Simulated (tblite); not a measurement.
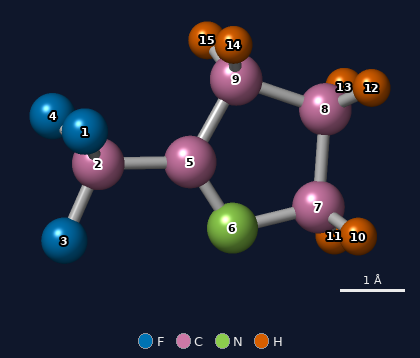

Figure 1. The input geometry (ball-and-stick view, seen at a tilt; atoms are numbered from 1 in the order of the input).

## Molecular dynamics of C$_{5}$H$_{6}$F$_{3}$N

- system: C$_{5}$H$_{6}$F$_{3}$N
- method: GFN2-xTB Langevin dynamics, gas phase (tblite 0.8.0)

**Input**
```
{"job": {"kind": "md", "xc": "GFN2-xTB", "basis": "xTB", "temperature": 200, "steps": 2000, "every": 50}, "charge": 0, "multiplicity": 1}
F      2.583235     1.063375     0.691315
C      2.147844     0.190373    -0.237353
F      2.680125     0.560261    -1.399425
F      2.693820    -0.997046     0.086422
C      0.648819     0.116530    -0.246484
N     -0.037601     0.476840    -1.237350
C     -1.435781     0.314665    -0.951858
C     -1.555106    -0.274502     0.478379
C     -0.099781    -0.381272     0.960087
H     -1.908756     1.293961    -1.050462
H     -1.861878    -0.334119    -1.719296
H     -2.140076     0.379295     1.121190
H     -2.036424    -1.249730     0.454047
H      0.115332     0.250043     1.823789
H      0.201814    -1.400684     1.205085
```

The first line tells a small driver script what to run in tblite; the rest is the geometry in Å.

Machine: 1 CPU thread, shared host.

Launch command:
```bash
OMP_NUM_THREADS=1 python <driver script> task.json out
```

**Output**
```
t/fs     T/K      E/eV
    0.0   159.5   -840.39503
   25.0    91.7   -840.13887
   50.0   113.9   -840.12085
   75.0   144.9   -840.09944
  100.0   143.7   -840.04746
  125.0   176.3   -840.13084
  150.0   207.3   -840.12745
  175.0   173.4   -839.98467
  200.0   250.0   -840.04638
  225.0   222.2   -839.99355
  250.0   270.2   -840.13089
  275.0   260.8   -839.97007
  300.0   254.2   -839.87892
  325.0   230.1   -839.93582
  350.0   236.1   -839.87463
  375.0   315.9   -840.00915
  400.0   153.4   -839.76019
  425.0   217.3   -839.88002
  450.0   267.9   -839.94489
  475.0   274.6   -839.99492
  500.0   322.3   -840.09842
  525.0   355.7   -840.03768
  550.0   210.6   -839.80629
  575.0   254.6   -839.97147
  600.0   246.3   -840.00578
  625.0   161.0   -839.98658
  650.0   208.1   -839.99970
  675.0   170.5   -839.87090
  700.0   184.0   -839.89218
  725.0   315.1   -840.10120
  750.0   341.1   -839.93976
  775.0   214.2   -839.96436
  800.0   273.5   -840.04292
  825.0   230.0   -840.11051
  850.0   167.6   -840.04976
  875.0   223.1   -840.07837
  900.0   204.3   -839.99520
  925.0   218.3   -839.97318
  950.0   199.5   -839.87508
  975.0   185.0   -839.91216
 1000.0   214.5   -840.10032
```

**Trajectory as extended XYZ (Å, eV, eV/Å), 7 of the 41 frames kept, from step=0 to step=40**
```
15
Properties=species:S:1:pos:R:3:forces:R:3 step=0 time_fs=0.0 energy=-840.39503 temperature=159.5
F     2.5832    1.0634    0.6913   -0.0003  -0.0023   0.0060
C     2.1478    0.1904   -0.2374    0.0014  -0.0005  -0.0021
F     2.6801    0.5603   -1.3994    0.0015  -0.0016  -0.0040
F     2.6938   -0.9970    0.0864   -0.0019  -0.0022  -0.0020
C     0.6488    0.1165   -0.2465   -0.0012   0.0016   0.0012
N    -0.0376    0.4768   -1.2374   -0.0043   0.0036   0.0042
C    -1.4358    0.3147   -0.9519   -0.0021  -0.0006  -0.0011
C    -1.5551   -0.2745    0.4784    0.0036   0.0019  -0.0020
C    -0.0998   -0.3813    0.9601    0.0029   0.0035   0.0011
H    -1.9088    1.2940   -1.0505   -0.0011  -0.0013  -0.0003
H    -1.8619   -0.3341   -1.7193    0.0010  -0.0029  -0.0010
H    -2.1401    0.3793    1.1212   -0.0036   0.0015  -0.0046
H    -2.0364   -1.2497    0.4540    0.0012  -0.0024   0.0014
H     0.1153    0.2500    1.8238    0.0014  -0.0008   0.0055
H     0.2018   -1.4007    1.2051    0.0015   0.0025  -0.0024
15
Properties=species:S:1:pos:R:3:forces:R:3 step=7 time_fs=175.0 energy=-839.98467 temperature=173.4
F     2.5786    1.0477    0.7164   -0.0718  -0.6221   0.3371
C     2.1514    0.2078   -0.2783   -0.6611   1.4439   0.6429
F     2.5545    0.8457   -1.3574    0.0358   0.0368  -1.0293
F     2.8156   -0.9158   -0.2050    0.4350  -0.8277   0.3140
C     0.6436    0.0544   -0.2004    1.6456  -0.5486   1.2803
N    -0.0453    0.5387   -1.0930   -2.4721   0.6849  -1.7202
C    -1.4610    0.2362   -0.8509    0.7489  -0.2833   0.5350
C    -1.5429   -0.4645    0.5577    1.1253   1.4789  -0.7179
C    -0.0667   -0.5886    0.9369    0.2399  -1.7653   0.0798
H    -2.0736    1.0975   -1.0260   -0.1136   0.8258   0.5217
H    -1.7656   -0.4009   -1.6516   -0.0656  -0.9323  -0.5345
H    -2.0399    0.0839    1.3116   -0.6288   1.2625   0.4984
H    -2.0270   -1.3895    0.5903   -0.5832  -1.5240  -0.6477
H     0.2271   -0.1516    1.8762   -0.0148   0.2088   0.3678
H     0.1539   -1.6792    0.9783    0.3805   0.5616   0.0726
15
Properties=species:S:1:pos:R:3:forces:R:3 step=13 time_fs=325.0 energy=-839.93582 temperature=230.1
F     2.6100    1.2076    0.5015   -0.0143  -0.0733  -0.1356
C     2.1365    0.2807   -0.3447    0.9176   0.0261  -0.9581
F     2.4425    0.7082   -1.6202    0.0659  -0.6229   1.3600
F     2.8364   -0.8610   -0.0693   -0.3414   0.7568  -0.4435
C     0.6829    0.0816   -0.1987   -0.8068  -0.5578  -0.1296
N    -0.1420    0.3745   -1.0861   -1.7753   0.3982  -1.2887
C    -1.5473    0.1532   -0.6034    1.6328  -0.3257  -0.8138
C    -1.4212   -0.6670    0.6954   -0.5312   0.8538   0.2906
C     0.0376   -0.3789    1.0366    0.7740  -1.1001   2.3707
H    -1.9018    1.1639   -0.3963   -0.2574  -0.1563  -0.2175
H    -2.0981   -0.3414   -1.4105    0.0454   0.3335   0.1970
H    -2.1770   -0.1892    1.3985    1.0656  -1.0856  -0.4152
H    -1.5514   -1.7626    0.6000   -0.2801   0.7763  -0.1301
H     0.1597    0.4838    1.6811   -0.2021   0.2094   0.6995
H     0.5493   -1.2367    1.5412   -0.2928   0.5675  -0.3855
15
Properties=species:S:1:pos:R:3:forces:R:3 step=20 time_fs=500.0 energy=-840.09842 temperature=322.3
F     2.3202    1.5605    0.5289   -0.2573  -0.2061  -0.3000
C     2.0753    0.5281   -0.3042   -0.1919  -0.5035  -0.1906
F     2.4288    0.8636   -1.5332    0.0262   0.6234  -0.3735
F     2.9379   -0.4371    0.0324    0.3827  -0.3766   0.5029
C     0.6716   -0.0150   -0.2369   -0.3271  -0.0523   0.3825
N    -0.0933   -0.1004   -1.2396    0.0159   0.0470   0.3225
C    -1.3780   -0.5619   -0.8029   -1.2132  -0.2864  -1.0965
C    -1.3611   -0.6852    0.7186    0.8609  -1.5883  -0.0558
C     0.1147   -0.5167    1.0954    0.7870  -0.2037  -0.4906
H    -2.1665    0.1334   -1.1921    0.7117  -0.0403   0.4042
H    -1.7232   -1.5093   -1.2615    0.8324   0.1364  -0.1126
H    -1.9069    0.1016    1.0868   -1.3384   1.7902   1.2112
H    -1.8237   -1.6330    1.0491    0.4474   0.4100  -0.0574
H     0.3974    0.1919    1.8787   -0.5214  -0.0305   0.0339
H     0.6127   -1.4706    1.3543   -0.2149   0.2809  -0.1802
15
Properties=species:S:1:pos:R:3:forces:R:3 step=27 time_fs=675.0 energy=-839.87090 temperature=170.5
F     2.0640    1.8930    0.3596    0.1121  -1.4735  -0.5028
C     2.0063    0.6273   -0.2368    0.3421   1.6917  -1.1124
F     2.6073    0.7514   -1.4522   -0.7067   0.3639   0.3884
F     2.8178   -0.1944    0.3891    0.3572  -0.2105   1.0211
C     0.6170    0.0869   -0.2504    0.8656  -0.2597   1.3302
N    -0.0417   -0.1726   -1.2661   -0.0389  -0.4214  -1.6603
C    -1.2315   -0.9649   -0.9826    0.8680   2.3347  -0.1397
C    -1.2198   -1.0415    0.5432   -0.5102   0.8271   0.9454
C     0.1249   -0.4881    1.0696   -1.1901   1.2310  -1.4799
H    -1.9820   -0.3222   -1.4786   -0.3569  -0.6637   0.5130
H    -1.1374   -1.8972   -1.5099   -0.0103  -0.3419  -0.0763
H    -1.9615   -0.3876    1.0259   -0.2944  -0.5749  -0.4695
H    -1.3357   -2.0502    0.8076   -0.4405  -1.2277   0.7160
H    -0.0211    0.2810    1.8329    0.1587  -0.1259  -0.1081
H     0.8215   -1.2004    1.3882    0.8445  -1.1492   0.6348
15
Properties=species:S:1:pos:R:3:forces:R:3 step=33 time_fs=825.0 energy=-840.11051 temperature=230.0
F     2.0334    1.6719    0.6829    0.2712   0.1047   0.5335
C     2.0796    0.5576   -0.0343   -1.2998  -1.3374  -0.1380
F     2.6249    0.8419   -1.1829    0.8371   0.4541  -0.9837
F     2.8589   -0.3782    0.5529    0.1807   0.4795   0.3885
C     0.6954   -0.0384   -0.2533    0.0714   0.5219   0.4229
N     0.3635   -0.4709   -1.3876    0.3239   0.2403   0.1535
C    -0.9913   -0.8812   -1.3576   -0.3492  -1.9436   0.4710
C    -1.5511   -0.5684    0.0385   -0.3194  -0.4712   1.4400
C    -0.3246   -0.1531    0.8801    1.1631  -0.9209  -1.0816
H    -1.5214   -0.3980   -2.1400   -0.4532   0.5289  -0.7381
H    -1.0903   -1.9915   -1.5566    0.4182   0.9321   0.0298
H    -2.2247    0.2742   -0.0108   -0.3830   0.0812   0.0213
H    -2.0679   -1.4544    0.5100    0.4074   0.9792  -0.5761
H    -0.3364    0.7173    1.5106   -0.4692   0.4366  -0.0410
H     0.0977   -0.9639    1.4903   -0.3992  -0.0855   0.0979
15
Properties=species:S:1:pos:R:3:forces:R:3 step=40 time_fs=1000.0 energy=-840.10032 temperature=214.5
F     1.9389    1.6795    0.7152   -0.2906  -0.5685   0.0398
C     2.0254    0.5282   -0.0212    1.1498   0.3321   1.6005
F     2.8205    0.8806   -1.0053    0.1304  -0.4832  -0.5980
F     2.7246   -0.3610    0.7948   -0.4594   0.7490  -0.7259
C     0.6966   -0.0322   -0.3314    0.3322  -0.4463  -0.9480
N     0.4567   -0.6385   -1.4143    0.5600   0.5883   0.1770
C    -0.9149   -1.0474   -1.4743    0.6982   0.3270   1.1830
C    -1.5396   -0.6142   -0.1025    0.7581  -2.4700   0.5901
C    -0.4212    0.1324    0.6181   -0.2351  -0.3694   0.3375
H    -1.3273   -0.5306   -2.3148   -0.5069   0.0305  -0.5557
H    -0.8184   -2.1095   -1.6324   -0.6524  -0.4246  -0.1627
H    -2.3890   -0.0188   -0.2136   -1.2928   0.7576  -0.2637
H    -1.8067   -1.5421    0.4879    0.0989   0.9138  -0.6384
H    -0.6347    1.1739    0.6425   -0.2513   1.0694   0.3388
H    -0.1964   -0.2043    1.6408   -0.0389  -0.0058  -0.3744
```

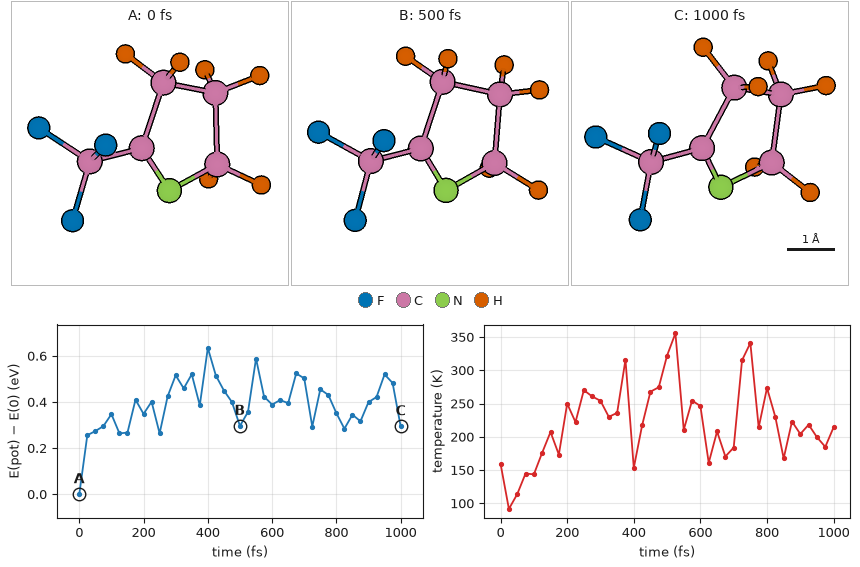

Figure 2. Frames of the molecular dynamics (ball-and-stick, seen at a tilt) above the curves, on which the letters mark them. The trajectory kept here has 41 frames over 1000 fs. The temperature starts at 160 K, ranges from 92 to 356 K and averages 233 K over the second half. The potential energy ends 0.295 eV above its first value. After an unweighted best fit of the last frame on the first, the root-mean-square displacement is 0.28 Å, and F4 has moved furthest (0.57 Å).

**Summary**

```csv
quantity,value
outcome,finished
mean temperature over the second half,233 K
trajectory,"41 frames kept, 1000 fs"
wall time,37 s
peak memory,0.19 GiB
```
